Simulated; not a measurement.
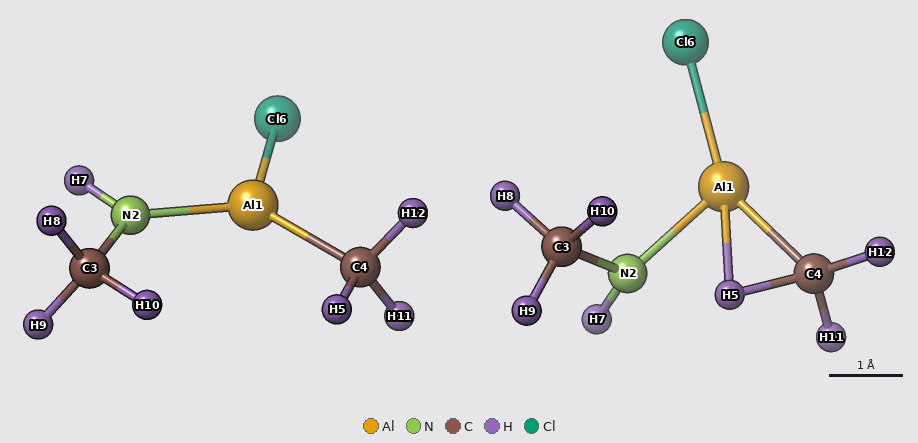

Two geometries of C₂H₇AlClN (started from a transition state, displaced along its imaginary mode), drawn at one scale. One is the start of a relaxation, the other its converged end. The picture is a ball-and-stick view, seen at a tilt.

Level of theory: RKS PBE0-D4/def2-TZVP. (force threshold 0.005 eV/Å; at most 200 steps)

**Which one is relaxed?**

The left one is the relaxed one. After 29 geometry steps the energy has fallen by 2.439 eV. Largest force component: 2.7 eV/Å at the start, 0.0046 eV/Å at the end. H7 moves most after the best rigid fit: 2.08 Å. Largest moves by element: H 2.08 Å, Cl 1.83 Å, N 0.96 Å, C 0.35 Å, Al 0.30 Å. Near-neighbour distances that change, for instance: N2–H5 1.547 → 3.378 Å, Al1–H5 1.816 → 2.563 Å, C4–H5 1.233 → 1.092 Å, Al1–N2 1.841 → 1.762 Å. Bond angles that change, for instance: Al1–C4–H5 68.0° → 112.5°, N2–Al1–C4 87.9° → 124.3°, H5–C4–H12 135.4° → 108.0°. Among other motions, groups turn about N2–C3 by about 25°. The run took 68 s on 8 threads of Arm Neoverse V1, on a shared host.
